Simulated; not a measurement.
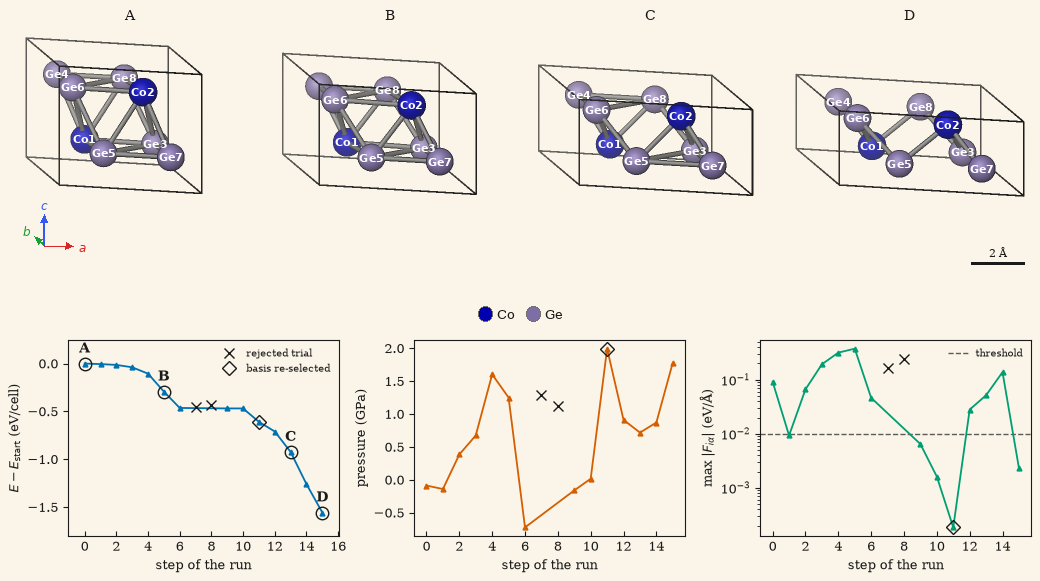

Frames of a relaxation of solid CoGe₃ (built on the Ni3Sn (D0_19)_194 type), marked on the history of the run. Style: ball-and-stick. Shown: the cell of the calculation, slightly off an axis.

Case: Ni3Sn (D0_19) type (P6_3/mmc, No. 194).

The calculation used DFT PBE, scalar-relativistic, plane waves, PAW. Set-up: plane-wave cutoff 420 eV; k-point mesh 12 × 12 × 8; occupations gaussian; smearing width 0.1 eV; collinear spin; cell and atoms relaxed; force threshold 0.01 eV/Å; at most 80 steps.

Describe the path.

Answer. The run was cut off at its time limit before the relaxation converged, so the last structure is only a point on the way. The largest moves relative to the cell, 0.11 Å, are those of Ge3, Ge4, Ge5, Ge6, Ge7 and Ge8. Ge8 goes along [−2 −1 0]. Co stays in place. The drawn cell changes as follows: a = b 5.682 → 7.367 Å (+29.7 %), c 4.631 → 2.884 Å (−37.7 %); the volume changes by +4.7 %. Among the contacts that change: Co1–Ge3 2.842 → 3.690 Å, Ge3–Ge5 2.690 → 3.291 Å, Co1–Ge4 2.788 → 2.385 Å, Ge3–Ge4 2.889 → 2.760 Å. Bond angles that change, for instance: Ge6–Ge7–Ge6 106.6° → 63.0°, Co2–Ge7–Co2 112.3° → 74.4°, Ge3–Co2–Ge3 112.3° → 74.4°. The space group stays P6_3/mmc (No. 194). After 12 accepted moves (15 points after the start) the energy has fallen by 1.556 eV per cell of the calculation. The largest force component goes from 0.092 to 0.0023 eV/Å. The pressure goes from −0.09 to 1.78 GPa. The line search rejected the trial steps at points 7, 8 of the run. The SCF was repeated once at an unchanged geometry on a basis and grid sized afresh for the cell, which shifted the energy by 0.140 eV per cell of the calculation at most. The program noted that the starting moments weren't kept. Cost: 69 min on 1 thread of Arm Neoverse V1 (shared host), peak memory 1.3 GiB. From step 0 to 5: Ge atoms move most (0.14 Å), volume +2.7 %, energy −0.293 eV per cell of the calculation. From step 5 to 13: Ge atoms move most (0.02 Å), volume +3.9 %, energy −0.631 eV per cell of the calculation. From step 13 to 15: Ge atoms move most (0.03 Å), volume −1.9 %, energy −0.632 eV per cell of the calculation.
